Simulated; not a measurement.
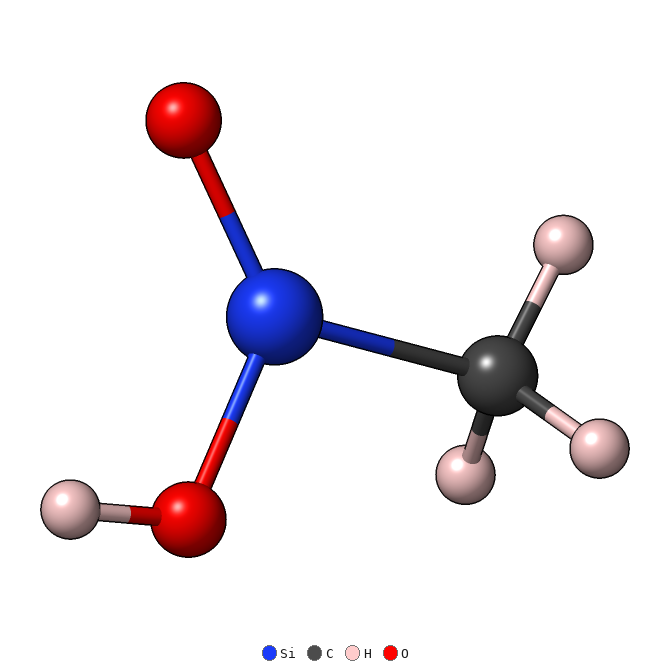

Sticks follow a distance rule. Harmonic vibrations computed with RKS PBE0-D4/def2-TZVP at a stationary point of the same level.

How many imaginary frequencies does it have?

Answer. A minimum: no imaginary frequency, and the lowest mode lies at 53 cm⁻¹.

List the wavenumbers.

Answer. 18 modes: 53, 246, 300, 321, 490, 692, 767, 793, 862, 947, 1269, 1290, 1439, 1444, 3064, 3142, 3177, 3882 cm⁻¹.

The PBE0-D4/def2-TZVP vibrational analysis behind this (8 atoms in its input) needed 39 s on 4 threads of Arm Neoverse V2. The host was shared, so the time is rough. The program was a development build.
